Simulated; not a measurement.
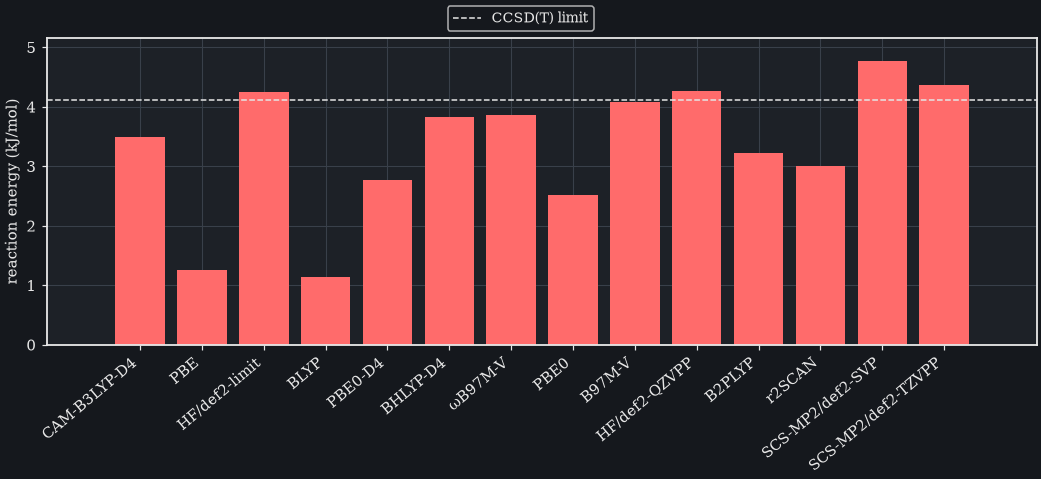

Electronic reaction energy of C₃H₈FN (NCCCF) + CH₅B (BC) → C₂H₈BN (BCCN) + C₂H₅F (CCF) (SMILES in brackets) at several levels (functionals in def2-TZVPP unless a basis is named), isolated molecules at PBE0-D4 triple-zeta geometries, minima by their frequencies, no zero-point or thermal terms. The line is frozen-core CCSD(T) at the basis limit (MP2 extrapolated from triple and quadruple zeta, plus CCSD(T) less MP2 in a smaller set). B2PLYP holds a correlation term that converges slowly with the basis, so part of the distance to the limit is basis error. No dispersion term is added to PBE, BLYP, PBE0, B2PLYP and r2SCAN. The distance of SCS-MP2/def2-SVP and SCS-MP2/def2-TZVPP to the limit includes basis error.

Q: What do zero-point energy and temperature add?

A: Zero-point change 0.8 kJ/mol; at 298.15 K and 1 bar the CCSD(T) limit plus thermal terms gives an enthalpy of reaction of 4.2 and a free energy of 4.1 kJ/mol (harmonic PBE0-D4 modes, ideal gas).

Q: Give the values.

A:
```csv
level,kJ/mol,less CCSD(T) limit
CAM-B3LYP-D4,3.5,−0.6
PBE,1.3,−2.9
HF/def2-limit,4.3,0.1
BLYP,1.1,−3.0
PBE0-D4,2.8,−1.3
BHLYP-D4,3.8,−0.3
ωB97M-V,3.9,−0.2
PBE0,2.5,−1.6
B97M-V,4.1,0.0
HF/def2-QZVPP,4.3,0.1
B2PLYP,3.2,−0.9
r2SCAN,3.0,−1.1
SCS-MP2/def2-SVP,4.8,0.7
SCS-MP2/def2-TZVPP,4.4,0.3
CCSD(T) limit,4.1,0.0
```

Known limits of this run: one conformer of each flexible molecule.
